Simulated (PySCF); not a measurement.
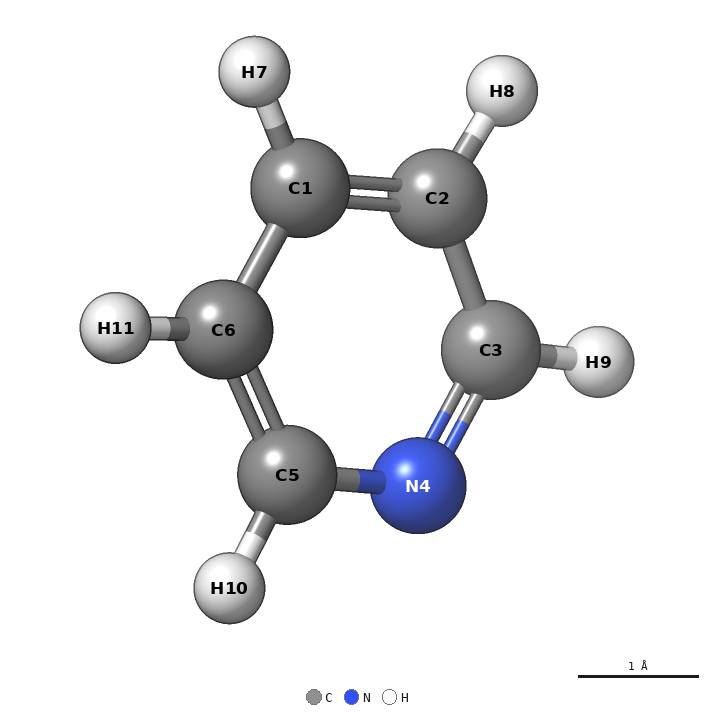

The view is orthographic, and the bar gives the scale. Computed geometry: PBE0-D3(BJ)/def2-SVP optimisation. No frequency run is at hand to confirm it as a minimum.

Write Cartesian coordinates in Å in the frame of the picture: x to the right, y up, z towards the viewer, origin at the mean of the atomic positions.

```xyz
11
C5H5N
C   -0.42   1.06   0.35
C    0.72   0.97  -0.44
C    1.17  -0.29  -0.82
N    0.56  -1.42  -0.48
C   -0.53  -1.33   0.28
C   -1.06  -0.12   0.72
H   -0.80   2.03   0.68
H    1.26   1.87  -0.75
H    2.07  -0.39  -1.45
H   -1.01  -2.28   0.56
H   -1.96  -0.11   1.34
```

The PBE0-D3(BJ)/def2-SVP geometry optimisation behind this (11 atoms in its input) took 54 s on one thread (processor not recorded).
